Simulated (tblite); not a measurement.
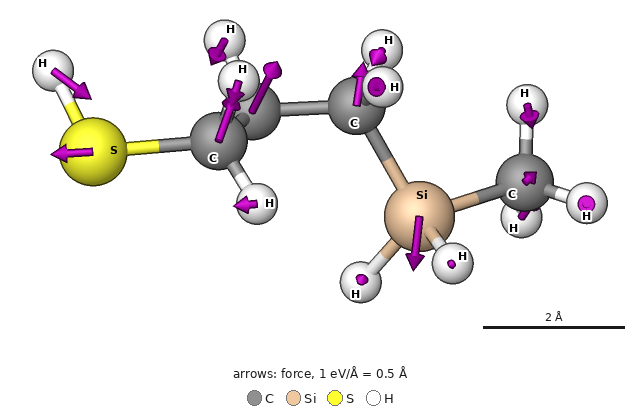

Starting geometry of C₄H₁₁SSi (multiplicity 2) with the computed forces as purple arrows. The picture is a ball-and-stick view, seen at a tilt.

Level of theory: GFN2-xTB geometry optimisation, gas phase in tblite 0.8.0. 

Question: Is this structure relaxed? If not, where do the atoms go?

Answer: It isn't relaxed: the largest force vector, on a C atom, is 2.56 eV/Å. The final displacements have little in common with the starting forces (cosine between the two patterns 0.20). An H atom moves most after the best rigid fit: 2.19 Å. By element the largest moves are H 2.19 Å, S 1.63 Å, C 0.92 Å, Si 0.55 Å. Among the contacts that change: C–S 1.799 → 1.957 Å, C–C 1.519 → 1.429 Å, C–Si 1.862 → 1.950 Å, H–S 1.411 → 1.329 Å. Bond angles that change, for instance: C–C–C 107.0° → 122.5°, S–C–H 114.2° → 100.7°, C–S–H 107.7° → 94.6°. Among other motions, groups turn about C–Si by about 55°, C–Si by about 25°. Over 173 geometry steps the energy falls by 129.8 kJ/mol. Cost: 1.3 s on 1 thread of Arm Neoverse V1, on a shared host.
